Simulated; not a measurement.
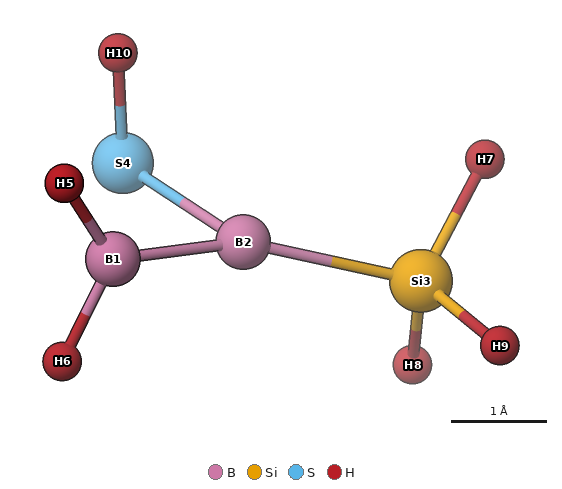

The input geometry (ball-and-stick view, seen at a tilt; atoms are numbered from 1 in the order of the input). Bond lengths as drawn: B–B 1.61 Å, B–H 1.21 Å, B–S 1.93 Å, B–Si 2.01 Å, H–S 1.35 Å and H–Si 1.50 Å.

# B2SiH6S: molecular dynamics (part 1 of 3)

The run: molecular dynamics of B2SiH6S. Method and program: RKS PBE0-D4/cc-pVDZ.

It belongs to a series of runs on one base structure; here: dynamics from the highest image of the converged band. Figures and captions count atoms from 1; the log counts them from 0 in places.

## The program's output
```
Engine: dft, x86_64-unknown-linux-gnu
Functional definition: PBE0
  parameter a = 0.25
  parameter kappa = 0.804
  parameter beta = 0.06672455060314922
  exchange = (1 - a)*pbe_x(kappa = kappa, mu = beta*pi^2/3) + a*exact_x
  correlation = pbe_c(beta = beta)
1029 factors; integrals over basis functions are off by at most 4.4e-4 eV
mean field evaluation 1: about -20150.4219 eV, gradient 2.6e1 eV
mean field evaluation 2: about -20150.0383 eV, gradient 2.8e1 eV
mean field evaluation 4: about -20152.8429 eV, gradient 1.4e0 eV
mean field evaluation 8: about -20152.8909 eV, gradient 2.6e-2 eV
mean field -20152.89085674 eV, -740.6050788652 hartree, gradient 2.7e-5 eV, S^2 0.000000; 0 other end points of the search recorded, 0 dependent functions left out
the calculation of the forces begins
reference -20152.89088712 eV, -740.6050799814 hartree; 23, 23 occupied and 71, 71 virtual orbitals, 1029 factors
md step     0: t =     0.00 fs  T =   300.0 K  F+E_penalty+E_count = -20153.07972068 eV  E_kin = 0.310224 eV  conserved = -20152.76949669 eV  (26 SCF iters)
these checks for a lower state are left out or cut short: starts, cluster_reference, orbital_swaps, neighbouring_geometries, increment
1029 factors; integrals over basis functions are off by at most 4.2e-4 eV
mean field evaluation 16: about -20152.8427 eV, gradient 6.1e-1 eV
mean field -20152.88604246 eV, -740.6049019435 hartree, gradient 2.1e-5 eV, S^2 0.000000; 0 other end points of the search recorded, 0 dependent functions left out
the calculation of the forces begins
reference -20152.88607288 eV, -740.6049030616 hartree; 23, 23 occupied and 71, 71 virtual orbitals, 1029 factors
md step     1: t =     0.50 fs  T =   295.3 K  F+E_penalty+E_count = -20153.07482478 eV  E_kin = 0.305401 eV  conserved = -20152.76942337 eV  (32 SCF iters, 3 dispersion substeps)
[... from here on the SCF iterations and repeated set-up lines of each step are left out, up to the last step ...]
md step     2: t =     1.00 fs  T =   282.4 K  F+E_penalty+E_count = -20153.06132000 eV  E_kin = 0.292056 eV  conserved = -20152.76926423 eV  (32 SCF iters, 3 dispersion substeps)
md step     3: t =     1.50 fs  T =   263.6 K  F+E_penalty+E_count = -20153.04165342 eV  E_kin = 0.272599 eV  conserved = -20152.76905449 eV  (32 SCF iters, 3 dispersion substeps)
md step     4: t =     2.00 fs  T =   242.0 K  F+E_penalty+E_count = -20153.01909662 eV  E_kin = 0.250263 eV  conserved = -20152.76883394 eV  (25 SCF iters, 3 dispersion substeps)
md step     5: t =     2.50 fs  T =   220.9 K  F+E_penalty+E_count = -20152.99711373 eV  E_kin = 0.228473 eV  conserved = -20152.76864090 eV  (25 SCF iters, 3 dispersion substeps)
md step     6: t =     3.00 fs  T =   203.3 K  F+E_penalty+E_count = -20152.97874604 eV  E_kin = 0.210238 eV  conserved = -20152.76850778 eV  (25 SCF iters, 3 dispersion substeps)
md step     7: t =     3.50 fs  T =   191.1 K  F+E_penalty+E_count = -20152.96609377 eV  E_kin = 0.197637 eV  conserved = -20152.76845653 eV  (25 SCF iters, 3 dispersion substeps)
md step     8: t =     4.00 fs  T =   185.2 K  F+E_penalty+E_count = -20152.95996808 eV  E_kin = 0.191473 eV  conserved = -20152.76849488 eV  (25 SCF iters, 3 dispersion substeps)
md step     9: t =     4.50 fs  T =   184.9 K  F+E_penalty+E_count = -20152.95976970 eV  E_kin = 0.191155 eV  conserved = -20152.76861490 eV  (25 SCF iters, 3 dispersion substeps)
md step    10: t =     5.00 fs  T =   188.4 K  F+E_penalty+E_count = -20152.96361719 eV  E_kin = 0.194823 eV  conserved = -20152.76879392 eV  (24 SCF iters, 3 dispersion substeps)
md step    11: t =     5.50 fs  T =   193.1 K  F+E_penalty+E_count = -20152.96870950 eV  E_kin = 0.199712 eV  conserved = -20152.76899744 eV  (25 SCF iters, 3 dispersion substeps)
md step    12: t =     6.00 fs  T =   196.0 K  F+E_penalty+E_count = -20152.97187474 eV  E_kin = 0.202690 eV  conserved = -20152.76918465 eV  (32 SCF iters, 3 dispersion substeps)
md step    13: t =     6.50 fs  T =   194.3 K  F+E_penalty+E_count = -20152.97022741 eV  E_kin = 0.200915 eV  conserved = -20152.76931269 eV  (32 SCF iters, 3 dispersion substeps)
md step    14: t =     7.00 fs  T =   186.2 K  F+E_penalty+E_count = -20152.96184226 eV  E_kin = 0.192497 eV  conserved = -20152.76934526 eV  (32 SCF iters, 3 dispersion substeps)
md step    15: t =     7.50 fs  T =   171.2 K  F+E_penalty+E_count = -20152.94631351 eV  E_kin = 0.177051 eV  conserved = -20152.76926284 eV  (32 SCF iters, 3 dispersion substeps)
md step    16: t =     8.00 fs  T =   150.8 K  F+E_penalty+E_count = -20152.92503711 eV  E_kin = 0.155963 eV  conserved = -20152.76907401 eV  (32 SCF iters, 3 dispersion substeps)
md step    17: t =     8.50 fs  T =   127.9 K  F+E_penalty+E_count = -20152.90104955 eV  E_kin = 0.132228 eV  conserved = -20152.76882133 eV  (25 SCF iters, 3 dispersion substeps)
md step    18: t =     9.00 fs  T =   106.2 K  F+E_penalty+E_count = -20152.87834570 eV  E_kin = 0.109771 eV  conserved = -20152.76857452 eV  (28 SCF iters, 3 dispersion substeps)
md step    19: t =     9.50 fs  T =    89.3 K  F+E_penalty+E_count = -20152.86079729 eV  E_kin = 0.092390 eV  conserved = -20152.76840688 eV  (24 SCF iters, 3 dispersion substeps)
md step    20: t =    10.00 fs  T =    79.9 K  F+E_penalty+E_count = -20152.85102891 eV  E_kin = 0.082664 eV  conserved = -20152.76836512 eV  (24 SCF iters, 3 dispersion substeps)
md step    21: t =    10.50 fs  T =    78.6 K  F+E_penalty+E_count = -20152.84970485 eV  E_kin = 0.081256 eV  conserved = -20152.76844923 eV  (24 SCF iters, 3 dispersion substeps)
md step    22: t =    11.00 fs  T =    84.0 K  F+E_penalty+E_count = -20152.85552196 eV  E_kin = 0.086906 eV  conserved = -20152.76861624 eV  (24 SCF iters, 3 dispersion substeps)
md step    23: t =    11.50 fs  T =    93.9 K  F+E_penalty+E_count = -20152.86585395 eV  E_kin = 0.097050 eV  conserved = -20152.76880432 eV  (25 SCF iters, 3 dispersion substeps)
md step    24: t =    12.00 fs  T =   105.1 K  F+E_penalty+E_count = -20152.87769356 eV  E_kin = 0.108732 eV  conserved = -20152.76896106 eV  (25 SCF iters, 3 dispersion substeps)
md step    25: t =    12.50 fs  T =   115.5 K  F+E_penalty+E_count = -20152.88847634 eV  E_kin = 0.119418 eV  conserved = -20152.76905855 eV  (25 SCF iters, 3 dispersion substeps)
md step    26: t =    13.00 fs  T =   123.2 K  F+E_penalty+E_count = -20152.89654157 eV  E_kin = 0.127448 eV  conserved = -20152.76909382 eV  (25 SCF iters, 3 dispersion substeps)
md step    27: t =    13.50 fs  T =   127.8 K  F+E_penalty+E_count = -20152.90121310 eV  E_kin = 0.132134 eV  conserved = -20152.76907919 eV  (25 SCF iters, 3 dispersion substeps)
md step    28: t =    14.00 fs  T =   129.2 K  F+E_penalty+E_count = -20152.90263338 eV  E_kin = 0.133601 eV  conserved = -20152.76903192 eV  (25 SCF iters, 3 dispersion substeps)
md step    29: t =    14.50 fs  T =   128.2 K  F+E_penalty+E_count = -20152.90150774 eV  E_kin = 0.132541 eV  conserved = -20152.76896661 eV  (25 SCF iters, 3 dispersion substeps)
md step    30: t =    15.00 fs  T =   125.7 K  F+E_penalty+E_count = -20152.89886876 eV  E_kin = 0.129975 eV  conserved = -20152.76889383 eV  (25 SCF iters, 3 dispersion substeps)
md step    31: t =    15.50 fs  T =   122.9 K  F+E_penalty+E_count = -20152.89589728 eV  E_kin = 0.127076 eV  conserved = -20152.76882103 eV  (25 SCF iters, 3 dispersion substeps)
md step    32: t =    16.00 fs  T =   120.9 K  F+E_penalty+E_count = -20152.89378835 eV  E_kin = 0.125034 eV  conserved = -20152.76875469 eV  (25 SCF iters, 3 dispersion substeps)
md step    33: t =    16.50 fs  T =   120.8 K  F+E_penalty+E_count = -20152.89362789 eV  E_kin = 0.124924 eV  conserved = -20152.76870381 eV  (25 SCF iters, 3 dispersion substeps)
md step    34: t =    17.00 fs  T =   123.4 K  F+E_penalty+E_count = -20152.89624446 eV  E_kin = 0.127565 eV  conserved = -20152.76867912 eV  (25 SCF iters, 3 dispersion substeps)
md step    35: t =    17.50 fs  T =   129.0 K  F+E_penalty+E_count = -20152.90203662 eV  E_kin = 0.133345 eV  conserved = -20152.76869173 eV  (25 SCF iters, 3 dispersion substeps)
md step    36: t =    18.00 fs  T =   137.4 K  F+E_penalty+E_count = -20152.91080923 eV  E_kin = 0.142061 eV  conserved = -20152.76874804 eV  (25 SCF iters, 3 dispersion substeps)
md step    37: t =    18.50 fs  T =   147.8 K  F+E_penalty+E_count = -20152.92169198 eV  E_kin = 0.152848 eV  conserved = -20152.76884350 eV  (25 SCF iters, 3 dispersion substeps)
md step    38: t =    19.00 fs  T =   158.9 K  F+E_penalty+E_count = -20152.93322469 eV  E_kin = 0.164265 eV  conserved = -20152.76895977 eV  (25 SCF iters, 3 dispersion substeps)
md step    39: t =    19.50 fs  T =   168.8 K  F+E_penalty+E_count = -20152.94365415 eV  E_kin = 0.174588 eV  conserved = -20152.76906587 eV  (25 SCF iters, 3 dispersion substeps)
md step    40: t =    20.00 fs  T =   176.3 K  F+E_penalty+E_count = -20152.95141040 eV  E_kin = 0.182283 eV  conserved = -20152.76912768 eV  (25 SCF iters, 3 dispersion substeps)
md step    41: t =    20.50 fs  T =   180.4 K  F+E_penalty+E_count = -20152.95562020 eV  E_kin = 0.186498 eV  conserved = -20152.76912174 eV  (28 SCF iters, 3 dispersion substeps)
md step    42: t =    21.00 fs  T =   181.2 K  F+E_penalty+E_count = -20152.95644434 eV  E_kin = 0.187395 eV  conserved = -20152.76904905 eV  (25 SCF iters, 3 dispersion substeps)
md step    43: t =    21.50 fs  T =   180.0 K  F+E_penalty+E_count = -20152.95504236 eV  E_kin = 0.186103 eV  conserved = -20152.76893930 eV  (25 SCF iters, 3 dispersion substeps)
md step    44: t =    22.00 fs  T =   178.2 K  F+E_penalty+E_count = -20152.95311484 eV  E_kin = 0.184276 eV  conserved = -20152.76883895 eV  (25 SCF iters, 3 dispersion substeps)
md step    45: t =    22.50 fs  T =   177.4 K  F+E_penalty+E_count = -20152.95219809 eV  E_kin = 0.183409 eV  conserved = -20152.76878911 eV  (25 SCF iters, 3 dispersion substeps)
md step    46: t =    23.00 fs  T =   178.2 K  F+E_penalty+E_count = -20152.95304459 eV  E_kin = 0.184240 eV  conserved = -20152.76880477 eV  (25 SCF iters, 3 dispersion substeps)
md step    47: t =    23.50 fs  T =   180.4 K  F+E_penalty+E_count = -20152.95539636 eV  E_kin = 0.186528 eV  conserved = -20152.76886879 eV  (25 SCF iters, 3 dispersion substeps)
md step    48: t =    24.00 fs  T =   183.1 K  F+E_penalty+E_count = -20152.95823703 eV  E_kin = 0.189292 eV  conserved = -20152.76894460 eV  (25 SCF iters, 3 dispersion substeps)
md step    49: t =    24.50 fs  T =   185.0 K  F+E_penalty+E_count = -20152.96034314 eV  E_kin = 0.191347 eV  conserved = -20152.76899629 eV  (25 SCF iters, 3 dispersion substeps)
md step    50: t =    25.00 fs  T =   185.5 K  F+E_penalty+E_count = -20152.96083497 eV  E_kin = 0.191831 eV  conserved = -20152.76900417 eV  (25 SCF iters, 3 dispersion substeps)
md step    51: t =    25.50 fs  T =   184.2 K  F+E_penalty+E_count = -20152.95949383 eV  E_kin = 0.190526 eV  conserved = -20152.76896824 eV  (25 SCF iters, 3 dispersion substeps)
md step    52: t =    26.00 fs  T =   181.7 K  F+E_penalty+E_count = -20152.95678312 eV  E_kin = 0.187881 eV  conserved = -20152.76890259 eV  (25 SCF iters, 3 dispersion substeps)
md step    53: t =    26.50 fs  T =   178.7 K  F+E_penalty+E_count = -20152.95364820 eV  E_kin = 0.184822 eV  conserved = -20152.76882665 eV  (25 SCF iters, 3 dispersion substeps)
md step    54: t =    27.00 fs  T =   176.4 K  F+E_penalty+E_count = -20152.95122137 eV  E_kin = 0.182463 eV  conserved = -20152.76875865 eV  (25 SCF iters, 3 dispersion substeps)
md step    55: t =    27.50 fs  T =   175.8 K  F+E_penalty+E_count = -20152.95053565 eV  E_kin = 0.181823 eV  conserved = -20152.76871236 eV  (25 SCF iters, 3 dispersion substeps)
md step    56: t =    28.00 fs  T =   177.6 K  F+E_penalty+E_count = -20152.95230415 eV  E_kin = 0.183608 eV  conserved = -20152.76869574 eV  (25 SCF iters, 3 dispersion substeps)
md step    57: t =    28.50 fs  T =   181.9 K  F+E_penalty+E_count = -20152.95678602 eV  E_kin = 0.188075 eV  conserved = -20152.76871150 eV  (25 SCF iters, 3 dispersion substeps)
md step    58: t =    29.00 fs  T =   188.6 K  F+E_penalty+E_count = -20152.96373807 eV  E_kin = 0.194981 eV  conserved = -20152.76875741 eV  (25 SCF iters, 3 dispersion substeps)
md step    59: t =    29.50 fs  T =   196.9 K  F+E_penalty+E_count = -20152.97244619 eV  E_kin = 0.203619 eV  conserved = -20152.76882710 eV  (25 SCF iters, 3 dispersion substeps)
md step    60: t =    30.00 fs  T =   205.9 K  F+E_penalty+E_count = -20152.98182736 eV  E_kin = 0.212917 eV  conserved = -20152.76891034 eV  (25 SCF iters, 3 dispersion substeps)
md step    61: t =    30.50 fs  T =   214.3 K  F+E_penalty+E_count = -20152.99059336 eV  E_kin = 0.221599 eV  conserved = -20152.76899401 eV  (25 SCF iters, 3 dispersion substeps)
md step    62: t =    31.00 fs  T =   220.9 K  F+E_penalty+E_count = -20152.99746225 eV  E_kin = 0.228399 eV  conserved = -20152.76906319 eV  (25 SCF iters, 3 dispersion substeps)
md step    63: t =    31.50 fs  T =   224.6 K  F+E_penalty+E_count = -20153.00139808 eV  E_kin = 0.232296 eV  conserved = -20152.76910246 eV  (25 SCF iters, 3 dispersion substeps)
md step    64: t =    32.00 fs  T =   225.1 K  F+E_penalty+E_count = -20153.00185215 eV  E_kin = 0.232753 eV  conserved = -20152.76909901 eV  (29 SCF iters, 3 dispersion substeps)
md step    65: t =    32.50 fs  T =   222.3 K  F+E_penalty+E_count = -20152.99896245 eV  E_kin = 0.229917 eV  conserved = -20152.76904512 eV  (25 SCF iters, 3 dispersion substeps)
md step    66: t =    33.00 fs  T =   217.3 K  F+E_penalty+E_count = -20152.99365952 eV  E_kin = 0.224716 eV  conserved = -20152.76894356 eV  (25 SCF iters, 3 dispersion substeps)
md step    67: t =    33.50 fs  T =   211.6 K  F+E_penalty+E_count = -20152.98760835 eV  E_kin = 0.218797 eV  conserved = -20152.76881092 eV  (25 SCF iters, 3 dispersion substeps)
md step    68: t =    34.00 fs  T =   207.2 K  F+E_penalty+E_count = -20152.98293358 eV  E_kin = 0.214255 eV  conserved = -20152.76867848 eV  (25 SCF iters, 3 dispersion substeps)
md step    69: t =    34.50 fs  T =   206.1 K  F+E_penalty+E_count = -20152.98172696 eV  E_kin = 0.213142 eV  conserved = -20152.76858523 eV  (25 SCF iters, 3 dispersion substeps)
md step    70: t =    35.00 fs  T =   209.7 K  F+E_penalty+E_count = -20152.98544381 eV  E_kin = 0.216879 eV  conserved = -20152.76856448 eV  (25 SCF iters, 3 dispersion substeps)
md step    71: t =    35.50 fs  T =   218.3 K  F+E_penalty+E_count = -20152.99439598 eV  E_kin = 0.225768 eV  conserved = -20152.76862847 eV  (24 SCF iters, 3 dispersion substeps)
md step    72: t =    36.00 fs  T =   230.9 K  F+E_penalty+E_count = -20153.00757157 eV  E_kin = 0.238812 eV  conserved = -20152.76875994 eV  (25 SCF iters, 3 dispersion substeps)
md step    73: t =    36.50 fs  T =   245.6 K  F+E_penalty+E_count = -20153.02289709 eV  E_kin = 0.253978 eV  conserved = -20152.76891913 eV  (32 SCF iters, 3 dispersion substeps)
md step    74: t =    37.00 fs  T =   259.9 K  F+E_penalty+E_count = -20153.03784851 eV  E_kin = 0.268789 eV  conserved = -20152.76905931 eV  (32 SCF iters, 3 dispersion substeps)
md step    75: t =    37.50 fs  T =   271.8 K  F+E_penalty+E_count = -20153.05016625 eV  E_kin = 0.281021 eV  conserved = -20152.76914561 eV  (32 SCF iters, 3 dispersion substeps)
md step    76: t =    38.00 fs  T =   279.7 K  F+E_penalty+E_count = -20153.05840585 eV  E_kin = 0.289242 eV  conserved = -20152.76916347 eV  (32 SCF iters, 3 dispersion substeps)
md step    77: t =    38.50 fs  T =   283.4 K  F+E_penalty+E_count = -20153.06218465 eV  E_kin = 0.293067 eV  conserved = -20152.76911750 eV  (32 SCF iters, 3 dispersion substeps)
md step    78: t =    39.00 fs  T =   283.4 K  F+E_penalty+E_count = -20153.06213343 eV  E_kin = 0.293109 eV  conserved = -20152.76902424 eV  (32 SCF iters, 3 dispersion substeps)
md step    79: t =    39.50 fs  T =   281.2 K  F+E_penalty+E_count = -20153.05965573 eV  E_kin = 0.290752 eV  conserved = -20152.76890412 eV  (32 SCF iters, 3 dispersion substeps)
md step    80: t =    40.00 fs  T =   278.3 K  F+E_penalty+E_count = -20153.05661025 eV  E_kin = 0.287833 eV  conserved = -20152.76877723 eV  (32 SCF iters, 3 dispersion substeps)
md step    81: t =    40.50 fs  T =   276.9 K  F+E_penalty+E_count = -20153.05499027 eV  E_kin = 0.286329 eV  conserved = -20152.76866142 eV  (32 SCF iters, 3 dispersion substeps)
md step    82: t =    41.00 fs  T =   278.6 K  F+E_penalty+E_count = -20153.05663455 eV  E_kin = 0.288063 eV  conserved = -20152.76857155 eV  (32 SCF iters, 3 dispersion substeps)
md step    83: t =    41.50 fs  T =   284.8 K  F+E_penalty+E_count = -20153.06298119 eV  E_kin = 0.294461 eV  conserved = -20152.76851989 eV  (32 SCF iters, 3 dispersion substeps)
md step    84: t =    42.00 fs  T =   296.3 K  F+E_penalty+E_count = -20153.07486811 eV  E_kin = 0.306353 eV  conserved = -20152.76851509 eV  (28 SCF iters, 3 dispersion substeps)
md step    85: t =    42.50 fs  T =   313.2 K  F+E_penalty+E_count = -20153.09239278 eV  E_kin = 0.323832 eV  conserved = -20152.76856124 eV  (31 SCF iters, 3 dispersion substeps)
md step    86: t =    43.00 fs  T =   334.8 K  F+E_penalty+E_count = -20153.11484848 eV  E_kin = 0.346192 eV  conserved = -20152.76865650 eV  (30 SCF iters, 3 dispersion substeps)
md step    87: t =    43.50 fs  T =   359.7 K  F+E_penalty+E_count = -20153.14075964 eV  E_kin = 0.371968 eV  conserved = -20152.76879161 eV  (31 SCF iters, 3 dispersion substeps)
md step    88: t =    44.00 fs  T =   385.9 K  F+E_penalty+E_count = -20153.16803765 eV  E_kin = 0.399089 eV  conserved = -20152.76894886 eV  (31 SCF iters, 3 dispersion substeps)
md step    89: t =    44.50 fs  T =   411.2 K  F+E_penalty+E_count = -20153.19426808 eV  E_kin = 0.425165 eV  conserved = -20152.76910266 eV  (31 SCF iters, 3 dispersion substeps)
md step    90: t =    45.00 fs  T =   433.1 K  F+E_penalty+E_count = -20153.21711728 eV  E_kin = 0.447894 eV  conserved = -20152.76922290 eV  (30 SCF iters, 3 dispersion substeps)
md step    91: t =    45.50 fs  T =   450.2 K  F+E_penalty+E_count = -20153.23480600 eV  E_kin = 0.465526 eV  conserved = -20152.76928036 eV  (32 SCF iters, 3 dispersion substeps)
md step    92: t =    46.00 fs  T =   461.6 K  F+E_penalty+E_count = -20153.24655444 eV  E_kin = 0.477298 eV  conserved = -20152.76925618 eV  (32 SCF iters, 3 dispersion substeps)
```

Run time: the PBE0-D4/cc-pVDZ dynamics run behind this (10 atoms in its input) needed 7.6 min of wall time on 2 threads of Intel Xeon Platinum 8488C (Sapphire Rapids), with a peak memory of 0.2 GiB. The command was `dft run input.yaml --threads 2 --pin off --max-ram 3072MiB --backend cpu --events-out ev --progress --plain --runs-dir out`. The host was shared, and the program was a development build.
